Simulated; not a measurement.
**C$_{2}$H$_{5}$FIn (doublet): density, localisation and related maps**

```xyz
9

C     0.2965    0.9047    0.1003
C    -0.7683   -0.0584   -0.3615
In   -0.3119   -2.1202    0.5220
F     1.6784   -2.1954    0.5545
H     0.1799    1.8711   -0.4064
H     1.3014    0.5371   -0.1151
H     0.2380    1.0981    1.1738
H    -1.7825    0.1898   -0.0530
H    -0.7430   -0.2731   -1.4316
```

Geometry: PBE0-D4/def2-TZVP; core potentials replace the inner electrons of In.

Method: UKS PBE0-D4/def2-TZVPP.

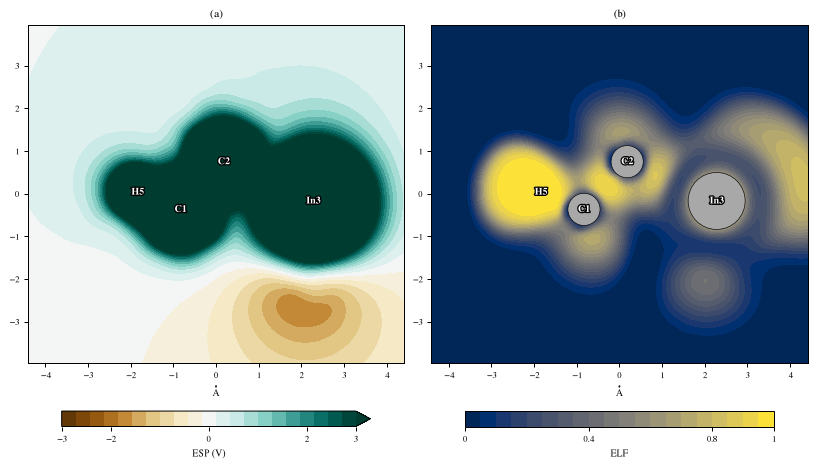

Figure 1. (a) molecular electrostatic potential; (b) electron localisation function on the plane of atoms C1, C2 and In3. Grey discs cover the atomic cores in the ELF map.

Describe what can be read from this map.

Answer.
- Atoms in the plane: C, In and H.
- C–C (1.51 Å): the ELF peaks at about 0.95 between the atoms: a shared electron pair.
- C–In (2.29 Å): the ELF peaks at about 0.85 in the valence shell of C, 0.7 Å from its nucleus, and drops to about 0.20 between the two atoms.
- C–H (1.10 Å): the ELF climbs to about 1 towards the hydrogen, as it does in any bond to H (a covalent bond by its length).
- In this plane, outside the dense part of the molecule, the potential is most negative (−1.8 V) near F4, which lies off the plane.

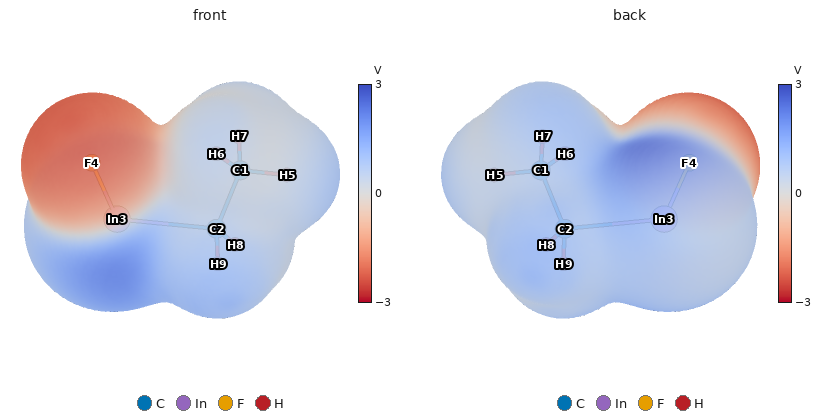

Figure 2. The molecular electrostatic potential painted on the density surface at 0.002 e/bohr³, seen from the front and from behind; the colour scale runs from red (negative) to blue (positive).

Which sites attract a positive test charge, and which a negative one?

Answer. A positive charge is drawn to the negative regions and a negative charge to the positive ones. The most negative region (about −2.2 V, or −51 kcal/mol for a unit charge) lies over F4, the most positive (about +2.1 V, or +48 kcal/mol for a unit charge) over In3.

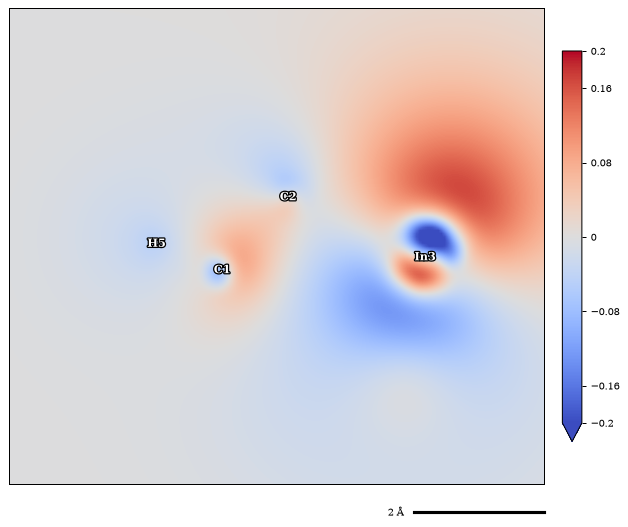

Figure 3. One frontier orbital on the plane of atoms C1, C2 and In3 (values in Å⁻³ᐟ²; the overall sign is arbitrary).

Which orbital is it: HOMO (α) or LUMO (α)?

Answer. The LUMO (α), at −1.48 eV. By Hirshfeld shares it lies mainly on In3 (about 85 %).

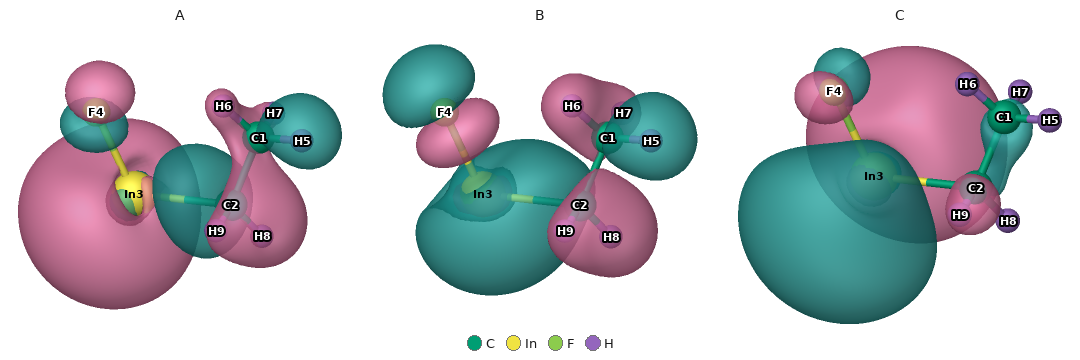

Figure 4. Three frontier orbitals at ±0.06 Å⁻³ᐟ² (teal and pink are the two phases), in no order.

Which picture is the HOMO−1, the HOMO and the LUMO? All are α orbitals.

Answer. B is the HOMO−1 (α) (−8.47 eV). By Hirshfeld shares it lies mainly on In3 (about 30 %), F4 (about 25 %), C2 (about 20 %) and C1 (about 5 %). A is the HOMO (α) (−5.95 eV). It lies mainly on In3 (about 60 %), C2 (about 20 %) and F4 (about 5 %). C is the LUMO (α) (−1.48 eV). It lies mainly on In3 (about 85 %).

What is the gap between the highest occupied and lowest empty α orbitals?

Answer. 4.47 eV between the orbital energies.

The PBE0-D4/def2-TZVPP single point behind this (9 atoms in its input) took 4.4 s of wall time on 4 threads of Intel Xeon at 2.8 GHz. Command: `dft run in.yaml --threads 4 --pin off --events-out ev --progress --plain --max-ram 10444MiB`. The host was shared, so the time is rough. The program was a development build.
